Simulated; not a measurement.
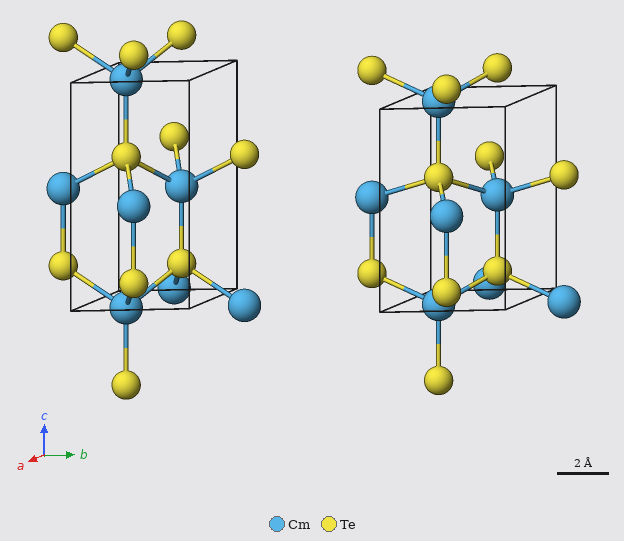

Two geometries of a crystal of CmTe (built on the wurtzite type) (coarse preliminary run), drawn at one scale. One is the start of a relaxation, the other its converged end. The picture is a ball-and-stick view of the cell of the calculation, seen slightly off an axis.

Theory: DFT PBE, scalar-relativistic, plane waves, PAW. (plane-wave cutoff 420 eV; k-point mesh 4 × 4 × 4; occupations gaussian; smearing width 0.05 eV; collinear spin; cell relaxed at fixed volume; force threshold 0.01 eV/Å; at most 40 steps)

Question: Which one is relaxed?

Answer: The left one is the relaxed one. Case: volume 43.679 Å^3/atom. The largest moves relative to the cell, 0.17 Å, are those of Cm and Te atoms. By element the largest moves are Cm 0.17 Å, Te 0.17 Å. The drawn cell changes at constant volume: a = b 4.976 → 4.694 Å (−5.7 %), c 8.149 → 9.157 Å (+12.4 %). Among the contacts that change: Cm–Te 3.054 → 3.096 Å. Bond angles that change, for instance: Cm–Te–Cm 109.4° → 98.9°, Te–Cm–Te 109.4° → 98.9°, Te–Cm–Te 109.6° → 118.7°. The space group stays P6_3mc (No. 186). After 9 accepted moves (11 points after the start) the energy has fallen by 76.4 meV per cell of the calculation. Largest force component: 0.036 eV/Å at the start, 0.00076 eV/Å at the end. Pressure: 0.79 GPa at the start and −0.79 GPa at the end. At 2 points the geometry stayed and the basis and grid were re-selected for the new cell (energy shift of 5.2 meV per cell of the calculation at most each time). The run may lie on a higher electronic state than the lowest, so the end point isn't shown to be the ground-state structure.

Time and hardware: the PBE fixed-volume relaxation behind this (4 atoms in its input) took 3.5 min of wall time on 2 threads (processor not recorded). The program was a development build.
